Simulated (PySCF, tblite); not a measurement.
# C₆H₆: dynamics, then NMR shifts and electronic excitations on frames

How do NMR shifts and electronic excitations of C₆H₆ (`C#CC1=C[C@@H]1C`) change as the atoms move?

The runs use tblite 0.8.0 and PySCF 2.14.0, with density-fitted response routines of our own; the level of theory stands in each step. All values are computed, except where a source is named. Atoms are numbered from 0 throughout.

### 1 The molecule as given

12 atoms, charge 0, multiplicity 1; geometry from: GFN2-xTB.

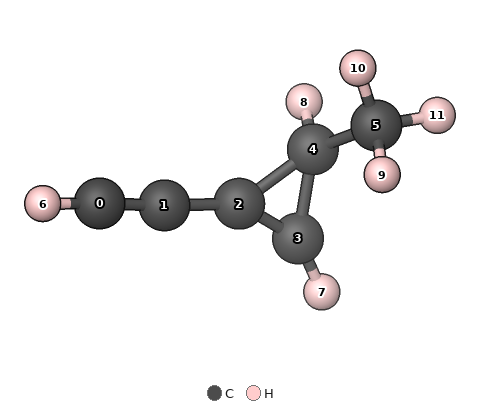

As it starts; carbon dark grey, hydrogen pink, atoms numbered.

### 2 Dynamics with GFN2-xTB

What the job is given:

```
{"job": {"kind": "md", "xc": "GFN2-xTB", "basis": "xTB", "temperature": 600, "steps": 2000, "every": 50, "frames": 5}, "charge": 0, "multiplicity": 1}
C      2.969238     0.042376     0.720994
C      1.847571     0.351382     0.409073
C      0.559376     0.642625     0.026486
C     -0.489679     1.426708    -0.024160
C     -0.652035     0.107711    -0.704184
C     -1.492325    -0.989661    -0.089663
H      3.949121    -0.198757     1.005634
H     -0.954173     2.346659     0.231512
H     -0.621246     0.072101    -1.792264
H     -1.479920    -0.917442     0.996124
H     -1.110008    -1.968760    -0.375389
H     -2.524720    -0.915627    -0.430191
```

With the program's defaults for keys left out, this is: GFN2-xTB Langevin dynamics, gas phase.

Command:

```bash
$ OMP_NUM_THREADS=1 python probes_run.py task.json out
```

One launch serves the whole session: the jobs run in the order shown.

Log:

```text
t/fs     T/K      E/eV
    0.0   523.0   -428.30362
   25.0   381.3   -427.62656
   50.0   692.6   -427.41919
   75.0   816.4   -427.76329
  100.0   562.1   -427.52435
  125.0   618.9   -427.84674
  150.0   454.9   -427.61777
  175.0   582.1   -427.73692
  200.0   622.1   -427.83895
  225.0   442.2   -427.49163
  250.0   789.4   -427.46136
  275.0   583.0   -427.55015
  300.0   965.2   -427.76094
  325.0   635.4   -427.56802
  350.0   868.6   -427.68664
  375.0   453.2   -427.52755
  400.0   695.4   -427.44934
  425.0   571.2   -427.51387
  450.0   639.5   -427.25870
  475.0   660.8   -427.58502
  500.0   667.2   -427.51691
  525.0   632.7   -427.72449
  550.0   641.3   -427.68346
  575.0   637.1   -427.77979
  600.0   573.2   -427.78946
  625.0   526.0   -427.63228
  650.0   366.8   -427.55733
  675.0   481.0   -427.52584
  700.0   622.9   -427.49828
  725.0   799.0   -427.63495
  750.0   359.3   -427.42357
  775.0   511.8   -427.58814
  800.0   404.8   -427.42995
  825.0   475.2   -427.53689
  850.0   544.0   -427.64888
  875.0   452.3   -427.53480
  900.0   551.4   -427.52523
  925.0   634.8   -427.24940
  950.0   759.3   -427.29427
  975.0   605.3   -427.31105
 1000.0   793.8   -427.49279
```

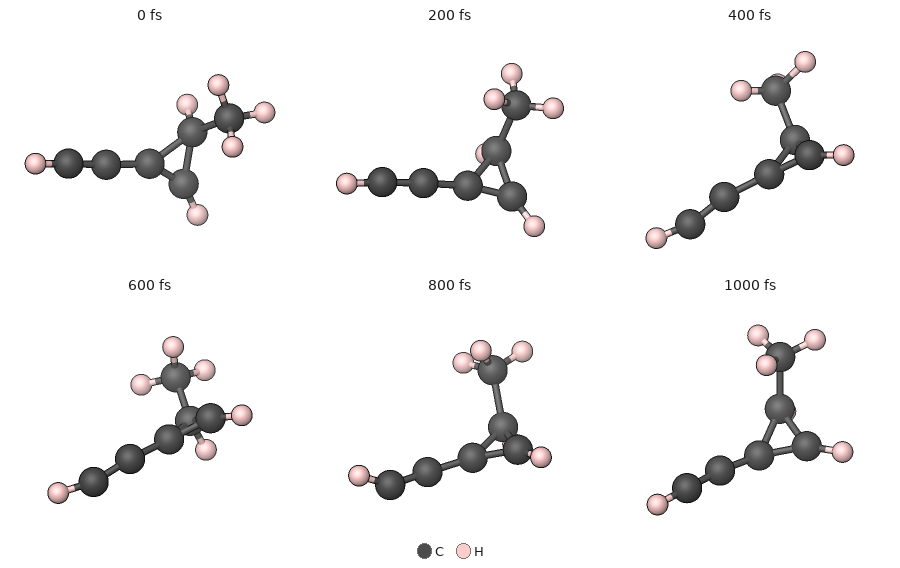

Frames of the run.

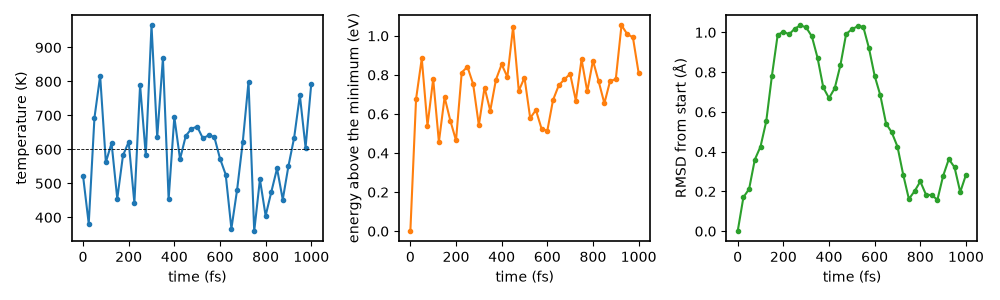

Temperature, potential energy and distance from the start.

Positions (Å) and forces (eV/Å) at 1000 fs:

```xyz
12

C     1.606    0.301    2.500   -0.557    0.193   -0.486
C     0.615    0.268    1.799    1.664    0.650    1.233
C    -0.554    0.290    1.132   -2.491   -2.129   -1.499
C    -1.835   -0.101    1.157    0.818    0.313   -0.218
C    -1.205   -0.263   -0.183   -1.206    1.438   -0.442
C    -1.106   -1.711   -0.718    0.260    1.337    2.494
H     2.483    0.411    3.068   -0.015   -0.199   -0.075
H    -2.756   -0.343    1.641    0.251    0.352    0.198
H    -1.535    0.537   -0.955    0.792   -1.269    0.942
H    -0.574   -2.216    0.174   -1.142   -0.106   -1.913
H    -0.586   -1.692   -1.613    1.827   -0.218   -1.306
H    -2.079   -2.046   -1.076   -0.199   -0.361    1.071
```

### 3 NMR shieldings: 250 fs, PBE0/pcSseg-1

What the job is given:

```
{"job": {"kind": "nmr", "xc": "PBE0", "basis": "pcSseg-1", "pop": false}, "charge": 0, "multiplicity": 1}
C      2.325800     0.959700     1.184100
C      1.156100     0.978700     0.927100
C     -0.229700     0.815900     0.909000
C     -1.565100     1.061300     1.099600
C     -1.088200     0.795600    -0.352500
C     -1.467500    -0.415800    -1.121500
H      3.365900     1.079900     1.158500
H     -2.459400     1.171000     1.648800
H     -1.181700     1.789400    -0.837600
H     -1.539900    -0.236000    -2.223400
H     -2.409900    -0.898000    -0.769500
H     -0.773400    -1.255600    -1.174000
```

Level: GIAO PBE0/pcSseg-1 NMR shielding, non-relativistic, gas phase.

Log:

```text
coarse grid: 10240 points
cycle   1  E = -231.6608489149  dE =  8.714e-01  |g| = 3.673e-01  |ddm| = 3.257e+00
cycle   2  E = -231.6555808075  dE =  5.268e-03  |g| = 3.953e-01  |ddm| = 9.444e-01
cycle   3  E = -231.6944518761  dE = -3.887e-02  |g| = 1.139e-01  |ddm| = 5.178e-01
cycle   4  E = -231.6975724722  dE = -3.121e-03  |g| = 4.168e-02  |ddm| = 1.407e-01
cycle   5  E = -231.6979926968  dE = -4.202e-04  |g| = 1.352e-02  |ddm| = 4.734e-02
cycle   6  E = -231.6980400376  dE = -4.734e-05  |g| = 2.321e-03  |ddm| = 1.725e-02
cycle   7  E = -231.6980413879  dE = -1.350e-06  |g| = 6.571e-04  |ddm| = 2.825e-03
final grid: 99480 points
cycle   8  E = -231.7362552324  dE = -2.442e-05  |g| = 5.572e-03  |ddm| = 3.970e-02
cycle   9  E = -231.7362520896  dE =  3.143e-06  |g| = 6.622e-03  |ddm| = 1.309e-02
cycle  10  E = -231.7362628276  dE = -1.074e-05  |g| = 2.073e-03  |ddm| = 6.996e-03
cycle  11  E = -231.7362638856  dE = -1.058e-06  |g| = 3.212e-04  |ddm| = 1.653e-03
cycle  12  E = -231.7362639085  dE = -2.286e-08  |g| = 1.135e-04  |ddm| = 4.526e-04
cycle  13  E = -231.7362639117  dE = -3.186e-09  |g| = 2.808e-05  |ddm| = 1.395e-04
cycle  14  E = -231.7362639118  dE = -1.423e-10  |g| = 1.416e-05  |ddm| = 3.767e-05
converged SCF energy = -231.7362639118

GIAO shielding tensors (ppm)
atom      isotropic    diamagn.    paramagn.     s11        s22        s33       span
  0 C       77.683     261.940    -184.257     30.018     37.896    165.135    135.116
  1 C      105.669     255.572    -149.903      3.386     11.040    302.582    299.196
  2 C       69.613     249.748    -180.136    -39.652     69.092    179.397    219.049
  3 C       42.344     259.171    -216.827    -67.029     22.306    171.756    238.785
  4 C      170.821     243.713     -72.892    131.238    140.925    240.301    109.064
  5 C      169.996     244.721     -74.725    152.069    157.583    200.335     48.265
  6 H       27.939      31.892      -3.953     24.900     25.233     33.685      8.785
  7 H       23.213      32.593      -9.379     19.513     24.870     25.258      5.745
  8 H       29.681      29.038       0.644     22.026     28.473     38.544     16.518
  9 H       29.551      27.452       2.099     25.844     26.612     36.196     10.352
 10 H       30.059      27.580       2.479     24.763     28.591     36.823     12.060
 11 H       30.518      30.388       0.129     26.243     28.937     36.373     10.131
```

Wall time 30 s (1 thread of Intel Xeon at 2.50GHz, shared host); peak memory 0.64 GiB.

Shifts follow as δ = σ(reference) − σ, with reference shieldings (ppm) from runs at the same level and on the same kind of geometry: ¹H TMS 31.72, ¹³C TMS 186.9. The references are single molecules in the gas phase. Each atom is listed at this fixed geometry, with no averaging over motion; a spectrum would average atoms that exchange fast.

| atoms | environment | σ (ppm) | δ (ppm) |
| --- | --- | --- | --- |
| C3 | alkene CH | 42.3 | 144.6 |
| C2 | fully substituted alkene carbon | 69.6 | 117.3 |
| C0 | terminal alkyne carbon | 77.7 | 109.2 |
| C1 | alkyne carbon | 105.7 | 81.3 |
| C5 | methyl carbon | 170.0 | 16.9 |
| C4 | three-membered-ring carbon | 170.8 | 16.1 |
| H7 | hydrogen on an alkene CH | 23.21 | 8.50 |
| H6 | hydrogen on a terminal alkyne carbon | 27.94 | 3.78 |
| H9 | hydrogen on a methyl carbon | 29.55 | 2.17 |
| H8 | hydrogen on a three-membered-ring carbon | 29.68 | 2.04 |
| H10 | hydrogen on a methyl carbon | 30.06 | 1.66 |
| H11 | hydrogen on a methyl carbon | 30.52 | 1.20 |

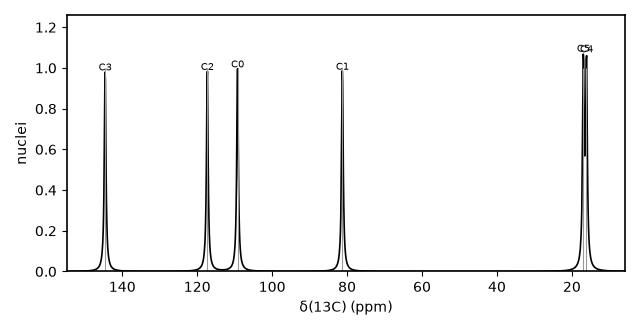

¹³C lines at the computed shifts, without couplings. Lines are broadened to a width of 0.51 ppm (Lorentzian).

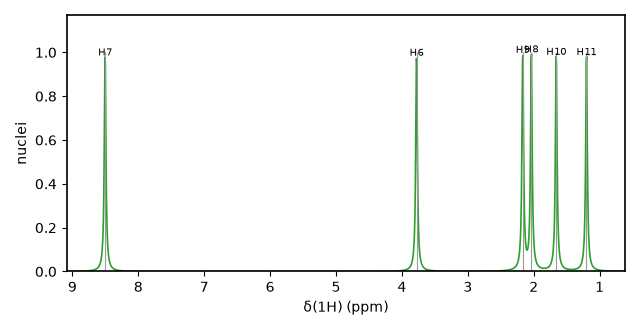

¹H lines at the computed shifts, without couplings. Lines are broadened to a width of 0.03 ppm (Lorentzian).

Ring of atoms C2, C3, C4: NICS(0) -31.5, NICS(1) -7.0, NICS(1)zz -14.0 ppm (means of both faces).

In rings of three or four atoms NICS is ruled by the nearby σ bonds, so it says little on aromaticity.

### 4 Ultraviolet spectrum: 250 fs, PBE0/def2-SVPD

Same as in step 3 but for these lines:

```diff
@@ -1,2 +1,2 @@
-{"job": {"kind": "nmr", "xc": "PBE0", "basis": "pcSseg-1", "pop": false}, "charge": 0, "multiplicity": 1}
+{"job": {"kind": "uv", "xc": "PBE0", "basis": "def2-SVPD", "nstates": 5, "ntriplets": 0}, "charge": 0, "multiplicity": 1}
 C      2.325800     0.959700     1.184100
```

Method: TDDFT PBE0/def2-SVPD, vertical, gas phase, core orbitals frozen in the response.

Log:

```text
coarse grid: 10240 points
cycle   1  E = -231.5353945518  dE =  8.166e-01  |g| = 3.499e-01  |ddm| = 8.019e+00
cycle   2  E = -231.5296872561  dE =  5.707e-03  |g| = 3.801e-01  |ddm| = 2.069e+00
cycle   3  E = -231.5668251108  dE = -3.714e-02  |g| = 1.123e-01  |ddm| = 1.092e+00
cycle   4  E = -231.5699118286  dE = -3.087e-03  |g| = 4.229e-02  |ddm| = 2.726e-01
cycle   5  E = -231.5703553446  dE = -4.435e-04  |g| = 1.322e-02  |ddm| = 8.960e-02
cycle   6  E = -231.5704020020  dE = -4.666e-05  |g| = 2.331e-03  |ddm| = 3.313e-02
cycle   7  E = -231.5704033801  dE = -1.378e-06  |g| = 7.489e-04  |ddm| = 6.697e-03
final grid: 99480 points
cycle   8  E = -231.6079127701  dE = -2.285e-05  |g| = 5.531e-03  |ddm| = 1.084e-01
cycle   9  E = -231.6079068426  dE =  5.927e-06  |g| = 7.298e-03  |ddm| = 2.669e-02
cycle  10  E = -231.6079202241  dE = -1.338e-05  |g| = 2.382e-03  |ddm| = 1.346e-02
cycle  11  E = -231.6079216610  dE = -1.437e-06  |g| = 2.790e-04  |ddm| = 3.803e-03
cycle  12  E = -231.6079216790  dE = -1.796e-08  |g| = 9.883e-05  |ddm| = 8.413e-04
cycle  13  E = -231.6079216814  dE = -2.419e-09  |g| = 3.228e-05  |ddm| = 2.821e-04
cycle  14  E = -231.6079216816  dE = -2.028e-10  |g| = 1.644e-05  |ddm| = 8.987e-05
converged SCF energy = -231.6079216816

Static polarisability (au): isotropic 74.076, principal 50.759 63.616 107.854

Singlet excitations
state   eV       nm        f      main configurations
  1   4.1222    300.8   0.00473   H-1->L 0.90, H->L 0.08
  2   4.7256    262.4   0.16864   H->L 0.82, H-1->L 0.08
  3   5.2962    234.1   0.00073   H-2->L 0.95
  4   5.7317    216.3   0.00417   H->L+1 0.94
  5   6.3928    193.9   0.02310   H-3->L 0.69, H-1->L+1 0.22
```

Wall time 37 s (1 thread of Intel Xeon at 2.50GHz, shared host); peak memory 0.72 GiB.

Frontier orbitals and where they lie:

| orbital | eV | atoms |
| --- | --- | --- |
| HOMO−3 | -9.38 | C1 34 %, C0 25 %, C2 15 % |
| HOMO−2 | -8.63 | C3 22 %, C1 17 %, C4 16 % |
| HOMO−1 | -7.40 | C4 23 %, C0 21 %, C1 17 % |
| HOMO | -6.89 | C3 26 %, C2 21 %, C0 16 % |
| LUMO | -1.59 | C3 32 %, C2 22 %, C0 18 % |
| LUMO+1 | 0.43 | C0 34 %, C1 30 %, H6 8 % |
| LUMO+2 | 0.91 | C3 17 %, C5 17 %, C0 11 % |

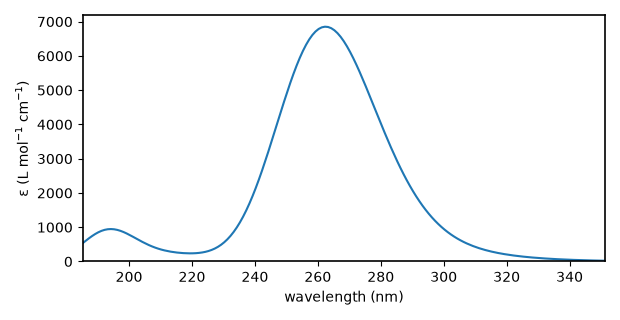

Absorption spectrum: each of the 5 states is a Gaussian band of 0.4 eV half-width at 1/e. Beyond the last state computed it falls off for lack of states.

Ground-state properties from the same run:

| property | computed |
| --- | --- |
| dipole moment (D) | 0.47 |
| polarisability (Å³) | 10.98 |
| HOMO–LUMO gap (eV) | 5.30 |
| −ε(HOMO) (eV) | 6.89 |

### 5 Nuclear shieldings: 425 fs, PBE0/pcSseg-1

What the job is given:

```
{"job": {"kind": "nmr", "xc": "PBE0", "basis": "pcSseg-1", "pop": false}, "charge": 0, "multiplicity": 1}
C      1.536400     1.524800     2.085600
C      0.648500     0.933700     1.517900
C     -0.484700     0.271300     1.196600
C     -1.580300    -0.363200     1.352700
C     -1.495600     0.421400    -0.000100
C     -1.031900    -0.419700    -1.234600
H      2.319300     2.294300     2.290700
H     -2.049000    -1.171400     1.828200
H     -2.126400     1.271000    -0.255300
H     -1.731300    -1.306100    -1.429200
H      0.001200    -0.646400    -1.082200
H     -0.993600     0.342900    -2.065300
```

Level: GIAO PBE0/pcSseg-1 NMR shielding, non-relativistic, gas phase.

Log:

```text
coarse grid: 10240 points
cycle   1  E = -231.6649833955  dE =  8.748e-01  |g| = 3.544e-01  |ddm| = 3.306e+00
cycle   2  E = -231.6703907111  dE = -5.407e-03  |g| = 3.291e-01  |ddm| = 9.913e-01
cycle   3  E = -231.6977401955  dE = -2.735e-02  |g| = 9.278e-02  |ddm| = 4.875e-01
cycle   4  E = -231.6993560109  dE = -1.616e-03  |g| = 4.544e-02  |ddm| = 1.012e-01
cycle   5  E = -231.6998473849  dE = -4.914e-04  |g| = 1.105e-02  |ddm| = 3.850e-02
cycle   6  E = -231.6998770010  dE = -2.962e-05  |g| = 3.019e-03  |ddm| = 1.354e-02
cycle   7  E = -231.6998790389  dE = -2.038e-06  |g| = 1.129e-03  |ddm| = 4.110e-03
final grid: 99480 points
cycle   8  E = -231.7394739293  dE = -2.136e-05  |g| = 5.971e-03  |ddm| = 5.036e-02
cycle   9  E = -231.7394669524  dE =  6.977e-06  |g| = 7.757e-03  |ddm| = 1.671e-02
cycle  10  E = -231.7394824536  dE = -1.550e-05  |g| = 2.058e-03  |ddm| = 1.020e-02
cycle  11  E = -231.7394836411  dE = -1.188e-06  |g| = 3.446e-04  |ddm| = 1.981e-03
cycle  12  E = -231.7394836621  dE = -2.093e-08  |g| = 1.877e-04  |ddm| = 4.503e-04
cycle  13  E = -231.7394836704  dE = -8.316e-09  |g| = 4.783e-05  |ddm| = 2.141e-04
cycle  14  E = -231.7394836709  dE = -5.339e-10  |g| = 1.127e-05  |ddm| = 6.011e-05
converged SCF energy = -231.7394836709

GIAO shielding tensors (ppm)
atom      isotropic    diamagn.    paramagn.     s11        s22        s33       span
  0 C       74.878     265.508    -190.630     25.236     39.118    160.280    135.044
  1 C      106.431     249.828    -143.396     -2.810     17.893    304.211    307.021
  2 C       70.155     251.112    -180.958    -40.683     77.677    173.470    214.152
  3 C       59.429     256.876    -197.447    -48.364     59.153    167.499    215.863
  4 C      167.272     252.376     -85.105    113.827    132.264    255.723    141.896
  5 C      153.274     249.321     -96.047    129.646    144.282    185.893     56.247
  6 H       26.051      29.932      -3.881     23.110     23.542     31.502      8.391
  7 H       24.531      31.633      -7.101     21.897     25.411     26.286      4.389
  8 H       29.499      30.649      -1.151     23.895     26.863     37.738     13.842
  9 H       28.728      27.550       1.178     24.396     27.177     34.612     10.217
 10 H       31.292      31.632      -0.339     26.892     31.677     35.307      8.415
 11 H       28.896      29.173      -0.277     25.465     26.582     34.641      9.176
```

It took 18 s on 1 thread of Intel Xeon at 2.50GHz, shared host; peak memory 0.64 GiB.

Key values: δ C3 127.5, C2 116.8, C0 112.0, C1 80.5, H7 7.19, H6 5.67 ppm.

### 6 TDDFT and polarisability: 425 fs, PBE0/def2-SVPD

Same as in step 5 but for these lines:

```diff
@@ -1,2 +1,2 @@
-{"job": {"kind": "nmr", "xc": "PBE0", "basis": "pcSseg-1", "pop": false}, "charge": 0, "multiplicity": 1}
+{"job": {"kind": "uv", "xc": "PBE0", "basis": "def2-SVPD", "nstates": 5, "ntriplets": 0}, "charge": 0, "multiplicity": 1}
 C      1.536400     1.524800     2.085600
```

Method: TDDFT PBE0/def2-SVPD, vertical, gas phase, core orbitals frozen in the response.

Log:

```text
coarse grid: 10240 points
cycle   1  E = -231.5386603900  dE =  8.214e-01  |g| = 3.369e-01  |ddm| = 8.026e+00
cycle   2  E = -231.5432196350  dE = -4.559e-03  |g| = 3.148e-01  |ddm| = 2.415e+00
cycle   3  E = -231.5691114092  dE = -2.589e-02  |g| = 9.461e-02  |ddm| = 1.153e+00
cycle   4  E = -231.5708636176  dE = -1.752e-03  |g| = 4.516e-02  |ddm| = 2.096e-01
cycle   5  E = -231.5713598089  dE = -4.962e-04  |g| = 1.072e-02  |ddm| = 8.305e-02
cycle   6  E = -231.5713883450  dE = -2.854e-05  |g| = 3.098e-03  |ddm| = 2.715e-02
cycle   7  E = -231.5713906106  dE = -2.266e-06  |g| = 1.091e-03  |ddm| = 7.700e-03
final grid: 99480 points
cycle   8  E = -231.6103657264  dE = -2.068e-05  |g| = 5.733e-03  |ddm| = 1.144e-01
cycle   9  E = -231.6103584698  dE =  7.257e-06  |g| = 7.601e-03  |ddm| = 3.110e-02
cycle  10  E = -231.6103738860  dE = -1.542e-05  |g| = 1.992e-03  |ddm| = 1.681e-02
cycle  11  E = -231.6103750293  dE = -1.143e-06  |g| = 3.327e-04  |ddm| = 4.174e-03
cycle  12  E = -231.6103750507  dE = -2.141e-08  |g| = 1.681e-04  |ddm| = 8.838e-04
cycle  13  E = -231.6103750575  dE = -6.767e-09  |g| = 4.488e-05  |ddm| = 3.916e-04
cycle  14  E = -231.6103750580  dE = -4.867e-10  |g| = 1.199e-05  |ddm| = 1.348e-04
converged SCF energy = -231.6103750580

Static polarisability (au): isotropic 74.092, principal 50.398 63.451 108.428

Singlet excitations
state   eV       nm        f      main configurations
  1   4.3713    283.6   0.00298   H-1->L 0.86, H->L 0.12
  2   5.0788    244.1   0.09892   H->L 0.69, H-1->L+1 0.15, H-1->L 0.10
  3   5.4891    225.9   0.00407   H->L+1 0.90
  4   5.8794    210.9   0.00814   H-2->L 0.93
  5   6.5508    189.3   0.27058   H-1->L+1 0.46, H-3->L 0.35, H->L 0.10
```

It took 27 s on 1 thread of Intel Xeon at 2.50GHz, shared host; peak memory 0.72 GiB.

This run: HOMO -7.07 eV, LUMO -1.20 eV; lowest singlet 4.37 eV.

### 7 NMR shieldings: 625 fs, PBE0/pcSseg-1

What the job is given:

```
{"job": {"kind": "nmr", "xc": "PBE0", "basis": "pcSseg-1", "pop": false}, "charge": 0, "multiplicity": 1}
C      1.526500     0.316400     2.655800
C      0.598800     0.286200     1.890200
C     -0.629500    -0.043900     1.197100
C     -1.821900    -0.526300     1.084600
C     -1.420000     0.463700    -0.003100
C     -1.063100    -0.059900    -1.330400
H      2.212800     0.521800     3.436400
H     -2.460000    -1.359300     1.140900
H     -1.761600     1.529700     0.108700
H     -0.047600     0.129500    -1.435800
H     -1.740200     0.398300    -2.036300
H     -1.327800    -1.137100    -1.418200
```

Method: GIAO PBE0/pcSseg-1 NMR shielding, non-relativistic, gas phase.

Log:

```text
coarse grid: 10240 points
cycle   1  E = -231.6665615210  dE =  9.761e-01  |g| = 3.913e-01  |ddm| = 3.294e+00
cycle   2  E = -231.6723656526  dE = -5.804e-03  |g| = 3.679e-01  |ddm| = 8.882e-01
cycle   3  E = -231.7057029590  dE = -3.334e-02  |g| = 6.927e-02  |ddm| = 4.302e-01
cycle   4  E = -231.7064902802  dE = -7.873e-04  |g| = 4.019e-02  |ddm| = 1.001e-01
cycle   5  E = -231.7068407104  dE = -3.504e-04  |g| = 1.514e-02  |ddm| = 3.956e-02
cycle   6  E = -231.7068957797  dE = -5.507e-05  |g| = 2.755e-03  |ddm| = 1.532e-02
cycle   7  E = -231.7068976102  dE = -1.831e-06  |g| = 8.893e-04  |ddm| = 3.104e-03
final grid: 99480 points
cycle   8  E = -231.7451019784  dE = -2.907e-05  |g| = 5.965e-03  |ddm| = 4.706e-02
cycle   9  E = -231.7451005678  dE =  1.411e-06  |g| = 6.518e-03  |ddm| = 1.395e-02
cycle  10  E = -231.7451111320  dE = -1.056e-05  |g| = 1.266e-03  |ddm| = 7.588e-03
cycle  11  E = -231.7451114945  dE = -3.625e-07  |g| = 3.278e-04  |ddm| = 1.469e-03
cycle  12  E = -231.7451115167  dE = -2.221e-08  |g| = 1.423e-04  |ddm| = 4.568e-04
cycle  13  E = -231.7451115213  dE = -4.561e-09  |g| = 4.571e-05  |ddm| = 1.532e-04
cycle  14  E = -231.7451115218  dE = -5.253e-10  |g| = 1.404e-05  |ddm| = 5.349e-05
converged SCF energy = -231.7451115218

GIAO shielding tensors (ppm)
atom      isotropic    diamagn.    paramagn.     s11        s22        s33       span
  0 C       79.927     258.200    -178.273     17.979     26.612    195.188    177.209
  1 C      104.872     250.708    -145.836      2.314     12.426    299.875    297.561
  2 C       57.726     255.111    -197.385    -58.468     64.559    167.087    225.555
  3 C       55.319     258.144    -202.825    -65.133     61.122    169.968    235.101
  4 C      173.380     249.631     -76.252    133.134    136.121    250.884    117.750
  5 C      166.804     246.297     -79.493    138.344    165.555    196.512     58.167
  6 H       27.677      31.153      -3.475     23.758     24.598     34.675     10.917
  7 H       24.595      31.525      -6.930     21.422     25.598     26.765      5.343
  8 H       29.492      29.466       0.026     22.421     27.985     38.069     15.648
  9 H       31.191      31.430      -0.239     25.404     31.160     37.009     11.606
 10 H       30.096      28.680       1.416     26.187     27.636     36.463     10.276
 11 H       30.837      29.146       1.691     26.906     29.391     36.214      9.309
```

It took 27 s on 1 thread of Intel Xeon at 2.50GHz, shared host; peak memory 0.64 GiB.

In short: δ C3 131.6, C2 129.2, C0 107.0, C1 82.1, H7 7.12, H6 4.04 ppm.

(Continued in part 2 of 2.)
